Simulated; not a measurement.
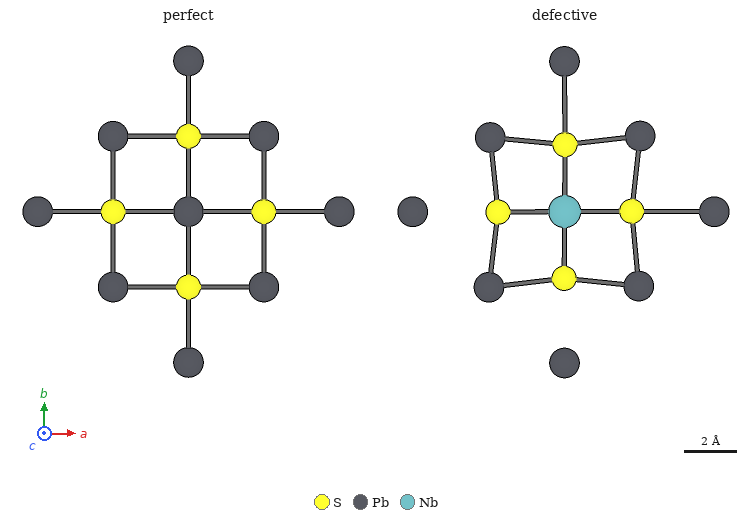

Left: perfect PbS. Right: the same region with one point defect, after relaxing the atoms in a supercell of 64 sites. Style: ball-and-stick. Shown: the atoms within 6.0 Å of one point, in a slice 3.4 Å thick across the line of sight, along the c axis.

The calculation used DFT, PBEsol, PAW, plane waves. (plane-wave cutoff 420 eV; k-point mesh 1 × 1 × 1; mesh shifted by (0.25, 0.25, 0.25); collinear spin) Fermi-Dirac smearing of 0.01 eV. The axes drawn are those of the host's conventional cell.

> What kind of defect was made?

A lead atom is replaced by niobium.

The charge state of the cell is 0.

> What does the relaxation do around it?

In the host the Pb atom has 6 S at 2.95 Å; the Nb atom ends with 6 S at 2.60 to 2.63 Å. Of the host's atoms, a sulfur atom moves furthest from its site, by 0.36 Å. The cell's net moment is 2.93 μB.

Cost: the run behind this (64 atoms in its input, 2 SCF iterations) took 18 s (wall time) on one NVIDIA GB300 GPU, with 8 threads of Arm Neoverse V2. The machine was shared with other jobs. The program was a development build.
